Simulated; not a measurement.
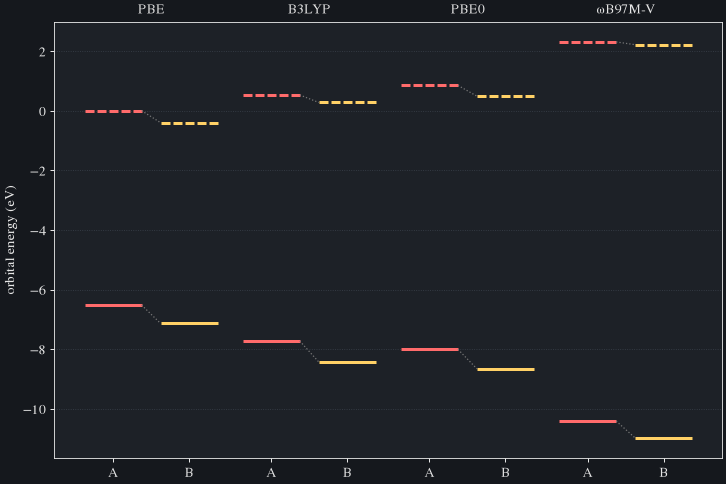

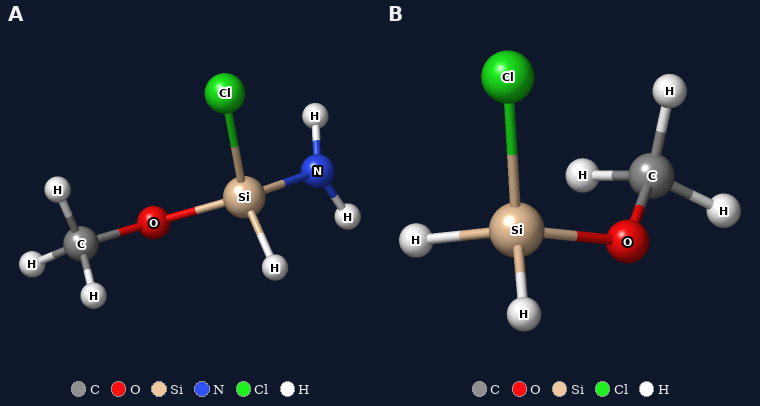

One change: A, CH₆ClNOSi (SMILES CO[Si@@H](N)Cl), becomes B, CH₅ClOSi (SMILES CO[SiH2]Cl). NH₂ on Si is replaced by H. HOMO (solid) and LUMO (dashed) computed in def2-TZVPP at PBE0-D4/def2-TZVP geometries, both minima by their frequencies, gas phase. Empty levels above zero depend strongly on the basis.

### What does the change do to HOMO and LUMO?

PBE: the HOMO falls by 0.62 eV, the LUMO falls by 0.40 eV, and the separation goes from 6.53 to 6.74 eV. B3LYP: the HOMO falls by 0.70 eV, the LUMO falls by 0.25 eV, and the separation goes from 8.26 to 8.71 eV. PBE0: the HOMO falls by 0.65 eV, the LUMO falls by 0.36 eV, and the separation goes from 8.86 to 9.15 eV. ωB97M-V: the HOMO falls by 0.57 eV, the LUMO falls by 0.09 eV, and the separation goes from 12.73 to 13.20 eV.

### Do the functionals agree on the effect?

They agree on the direction for both levels; the HOMO shift lies between −0.70 and −0.57 eV and the LUMO shift between −0.40 and −0.09 eV, while the separations themselves differ by up to 6.5 eV between functionals.

Known limits of this run: one conformer of each flexible molecule.
